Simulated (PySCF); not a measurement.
**Atomic calculation, with input and output: Fe²⁺**

- system: Fe²⁺, configuration 1s2 2s2 2p6 3s2 3p6 3d6, multiplicity 5.
- method: unrestricted PBE, aug-cc-pVTZ, non-relativistic, point nucleus (PySCF)

**Input**
```python
from pyscf import gto, scf, dft, mp, cc
import basis_set_exchange as bse
mol = gto.M(atom="Fe 0 0 0", charge=2, spin=4, symmetry="D2h",
            basis=gto.basis.parse(bse.get_basis("aug-cc-pVTZ", elements=["Fe"], fmt="nwchem")))
mf = dft.UKS(mol, xc="PBE")
mf.irrep_nelec = {'Ag': (5, 3), 'B1g': (1, 1), 'B2g': (1, 0), 'B3g': (1, 0), 'B1u': (2, 2), 'B2u': (2, 2), 'B3u': (2, 2)}
mf.kernel()
```

The script is an equivalent of what the driver set up; the driver started from orbitals of its own, so the log can be shorter than this script's would be, and it computed the properties (radii, ⟨L²⟩, response) afterwards. It held the occupations shell by shell, which the script's counts by irreducible representation don't always enforce.

Hardware: 1 CPU thread, shared host.

**Output (extracts)**
```
damping factor = 0
level_shift factor = 0
DIIS = <class 'pyscf.scf.diis.CDIIS'>
diis_start_cycle = 1
diis_space = 10
diis_damp = 0
SCF conv_tol = 1e-09
SCF conv_tol_grad = None
number electrons alpha = 14  beta = 10
XC functionals = PBE
    J. P. Perdew, K. Burke, and M. Ernzerhof.,  Phys. Rev. Lett. 77, 3865 (1996)
    J. P. Perdew, K. Burke, and M. Ernzerhof.,  Phys. Rev. Lett. 78, 1396 (1997)
    J. P. Perdew, K. Burke, and M. Ernzerhof.,  Phys. Rev. Lett. 77, 3865 (1996)
    J. P. Perdew, K. Burke, and M. Ernzerhof.,  Phys. Rev. Lett. 78, 1396 (1997)
cycle= 1 E= -1262.5360456946  delta_E= -0.0123  |g|= 0.0867  |ddm|= 1.13
cycle= 2 E= -1262.53441767281  delta_E= 0.00163  |g|= 0.136  |ddm|= 0.239
cycle= 3 E= -1262.53766867848  delta_E= -0.00325  |g|= 0.00599  |ddm|= 0.199
cycle= 4 E= -1262.5376766086  delta_E= -7.93e-06  |g|= 0.000146  |ddm|= 0.00428
cycle= 5 E= -1262.53767661696  delta_E= -8.36e-09  |g|= 5.14e-05  |ddm|= 0.000554
cycle= 6 E= -1262.53767661753  delta_E= -5.68e-10  |g|= 5.34e-06  |ddm|= 6.37e-05
converged SCF energy = -1262.53767661753  <S^2> = 6.0012399  2S+1 = 5.0004959
```

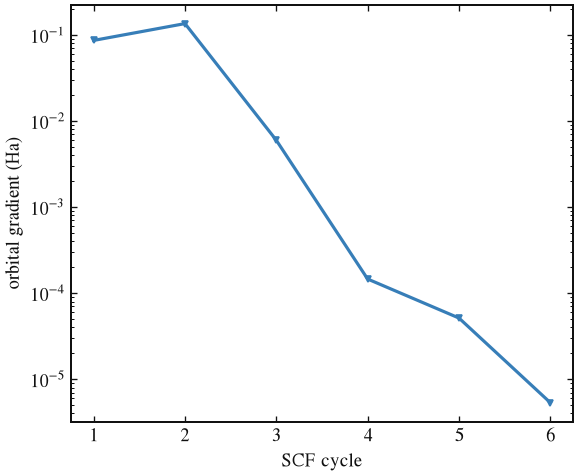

*Convergence: orbital gradient against the SCF cycle.*

The residual falls almost steadily, with no more than small rises or pauses. It goes from 0.087 to 5.3×10⁻⁶ in 6 steps.

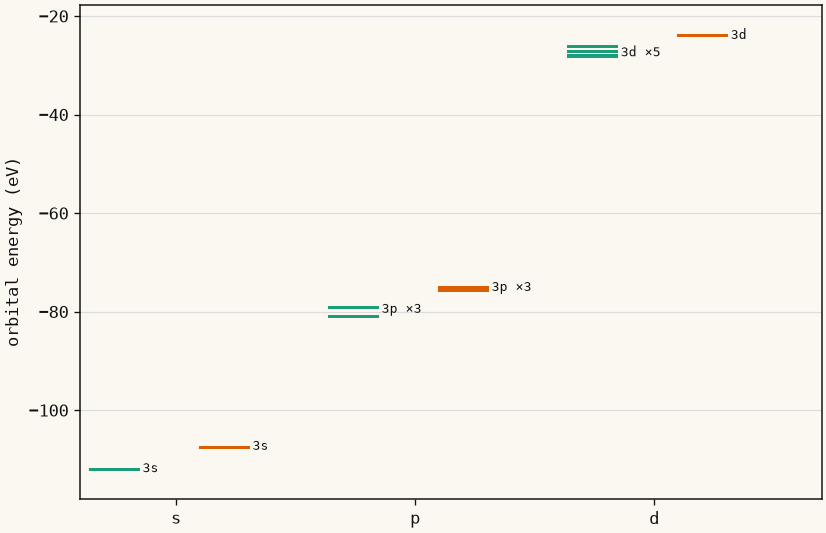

*Orbital energies of the mean field, from the top down to −111.9 eV, by angular momentum, α spin at the left of each column and β at the right; ×n counts the orbitals under one label.*

The highest filled orbital is 3d β at −23.9 eV, the lowest empty one d β at −23.6 eV.

**Results in brief**

```tsv
quantity	value
outcome	converged
total energy	−1262.5377 hartree
kinetic energy	1260.9478 hartree
⟨S²⟩	6.001
⟨L²⟩	6.01
SCF iterations	6
CPU time	8.5 s (integrals apart)
```

**Remarks**

Limits: unstable response matrix: no polarizability.
